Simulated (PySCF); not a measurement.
# NMR shielding calculation of C₄H₁₂S₃Si

- system: C₄H₁₂S₃Si, SMILES CS[Si](C)(SC)SC
- method: GIAO WP04/pcSseg-1 NMR shielding, non-relativistic, IEF-PCM chloroform (PySCF 2.14.0)

The geometry comes from this level: PBE0-D3(BJ)/def2-SVP. Figures and captions count atoms from 1; the log counts them from 0 in places.

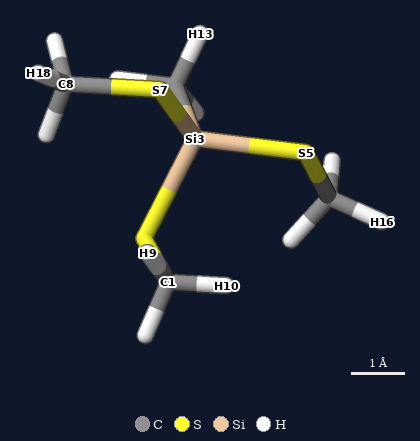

*The input geometry (stick view, seen at a tilt; atoms are numbered from 1 in the order of the input).*

Bond lengths as drawn: C–H 1.10 Å, C–S 1.82 Å, C–Si 1.87 Å and S–Si 2.14 to 2.15 Å.

Key numbers:

| quantity | value |
| --- | --- |
| outcome | converged |
| total energy | −1662.864526 hartree |
| HOMO | −7.93 eV |
| LUMO | −1.80 eV |
| dipole moment | 2.20 D |
| isotropic shielding, C | 155.0 to 169.8 ppm |
| isotropic shielding, S | 620.6 to 630.8 ppm |
| isotropic shielding, Si | 277.7 ppm |
| isotropic shielding, H | 29.3 to 31.1 ppm |
| hardware | 1 CPU thread, shared host |
| wall time | 36 s |
| peak memory | 1.3 GiB |

The input:
```
{"job": {"xc": "WP04", "basis": "pcSseg-1", "solvent": "chloroform", "kind": "nmr", "pop": false}, "charge": 0, "multiplicity": 1}
C     -0.326298     0.059650     2.585050
S     -1.172317     0.590929     1.061425
Si     0.242311    -0.113299    -0.391688
C     -0.475279     0.355585    -2.052176
S      0.581004    -2.215969    -0.169752
C     -1.129417    -2.803305    -0.412028
S      2.186184     0.712816    -0.035052
C      1.765621     2.482876    -0.172384
H      0.654901     0.546762     2.666776
H     -0.190794    -1.030450     2.586359
H     -0.962483     0.357840     3.428453
H     -0.606008     1.445962    -2.126931
H      0.199675     0.021551    -2.853788
H     -1.460104    -0.114543    -2.196378
H     -1.410907    -2.784578    -1.474019
H     -1.162739    -3.840316    -0.052956
H     -1.834056    -2.195328     0.173944
H      2.607336     3.043403     0.255040
H      1.634622     2.781664    -1.221723
H      0.853602     2.709428     0.398791
```

The first line tells a small driver script what to run in PySCF; the rest is the geometry in Å.

Run as:
```bash
OMP_NUM_THREADS=1 python <driver script> task.json out
```

Log:
```
coarse grid: 18280 points
cycle   1  E = -1662.6517033535  dE =  3.604e-01  |g| = 7.842e-01  |ddm| = 4.155e+00
cycle   2  E = -1662.6109426398  dE =  4.076e-02  |g| = 8.564e-01  |ddm| = 1.634e+00
cycle   3  E = -1662.7931229305  dE = -1.822e-01  |g| = 1.260e-01  |ddm| = 8.949e-01
cycle   4  E = -1662.7971553537  dE = -4.032e-03  |g| = 2.681e-02  |ddm| = 1.831e-01
cycle   5  E = -1662.7973390068  dE = -1.837e-04  |g| = 9.397e-03  |ddm| = 3.929e-02
cycle   6  E = -1662.7973598003  dE = -2.079e-05  |g| = 2.709e-03  |ddm| = 9.027e-03
cycle   7  E = -1662.7973616114  dE = -1.811e-06  |g| = 3.276e-04  |ddm| = 2.751e-03
final grid: 156464 points
cycle   8  E = -1662.8645037576  dE = -5.071e-05  |g| = 9.463e-03  |ddm| = 3.341e-02
cycle   9  E = -1662.8644815212  dE =  2.224e-05  |g| = 1.321e-02  |ddm| = 1.658e-02
cycle  10  E = -1662.8645259669  dE = -4.445e-05  |g| = 7.672e-04  |ddm| = 1.047e-02
cycle  11  E = -1662.8645261187  dE = -1.519e-07  |g| = 1.929e-04  |ddm| = 1.244e-03
cycle  12  E = -1662.8645261263  dE = -7.565e-09  |g| = 8.907e-05  |ddm| = 2.855e-04
cycle  13  E = -1662.8645261283  dE = -2.020e-09  |g| = 2.179e-05  |ddm| = 1.006e-04
cycle  14  E = -1662.8645261284  dE = -1.087e-10  |g| = 2.635e-06  |ddm| = 2.376e-05
```

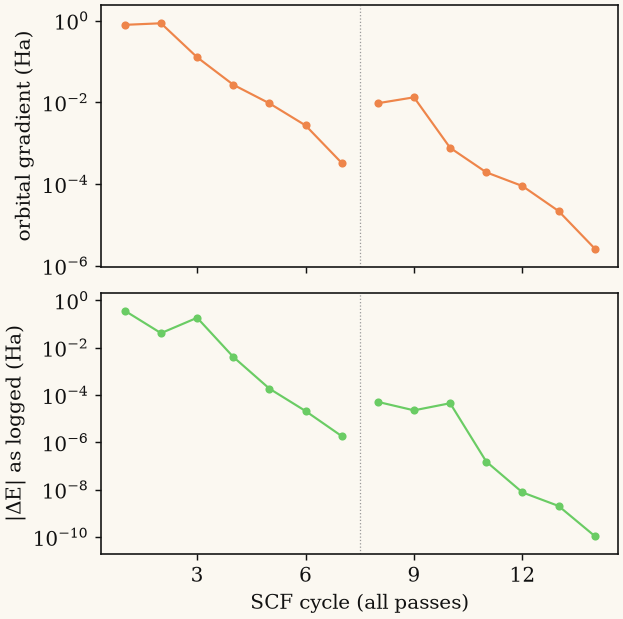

*Convergence of the self-consistent field: orbital gradient and size of the energy change against the SCF cycle. The dotted line marks the change from a coarse to the final integration grid.*

The first 7 cycles use a coarse grid, the final grid takes over at cycle 8, and the field converges after 14 cycles in all.

```
converged SCF energy = -1662.8645261284

GIAO shielding tensors (ppm)
atom      isotropic    diamagn.    paramagn.     s11        s22        s33       span
  0 C      155.024     251.747     -96.723    144.270    145.281    175.522     31.252
  1 S      630.838    1066.093    -435.255    518.941    521.787    851.787    332.846
  2 Si     277.678     884.887    -607.209    211.457    307.209    314.367    102.909
  3 C      169.789     258.109     -88.320    156.245    167.870    185.253     29.008
  4 S      620.936    1064.751    -443.815    519.683    538.069    805.057    285.373
  5 C      155.545     251.029     -95.483    143.652    146.812    176.171     32.519
  6 S      620.569    1064.746    -444.177    520.122    537.695    803.890    283.768
  7 C      155.608     251.038     -95.429    143.815    146.850    176.160     32.345
  8 H       29.429      31.781      -2.352     23.518     29.184     35.584     12.066
  9 H       29.423      31.809      -2.386     23.508     29.247     35.514     12.006
 10 H       29.713      28.671       1.041     24.248     26.209     38.681     14.432
 11 H       30.838      32.663      -1.826     26.356     29.685     36.471     10.114
 12 H       31.141      30.860       0.281     27.449     27.877     38.099     10.650
 13 H       30.843      32.677      -1.834     26.363     29.702     36.465     10.102
 14 H       29.515      30.157      -0.642     24.184     27.245     37.116     12.932
 15 H       29.591      27.810       1.782     24.159     26.165     38.449     14.289
 16 H       29.314      32.486      -3.171     23.156     30.345     34.442     11.286
 17 H       29.590      27.798       1.792     24.157     26.163     38.449     14.293
 18 H       29.516      30.166      -0.650     24.182     27.264     37.102     12.920
 19 H       29.323      32.486      -3.163     23.169     30.325     34.475     11.306
```

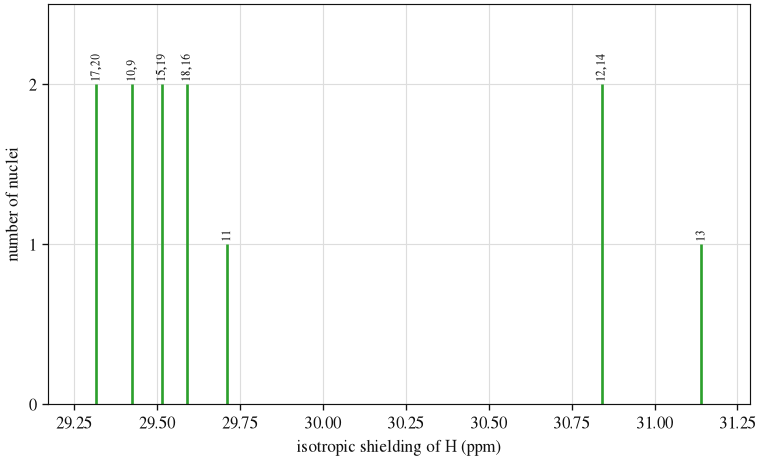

*Isotropic shieldings of the hydrogen nuclei in this fixed geometry, labelled by atom number; shielding grows to the right, so chemical shift grows to the left.*

The least shielded is H17 (29.3 ppm), the most shielded H13 (31.1 ppm).

Hardware: one thread of Intel Xeon 6975P-C. The machine was shared with other jobs.
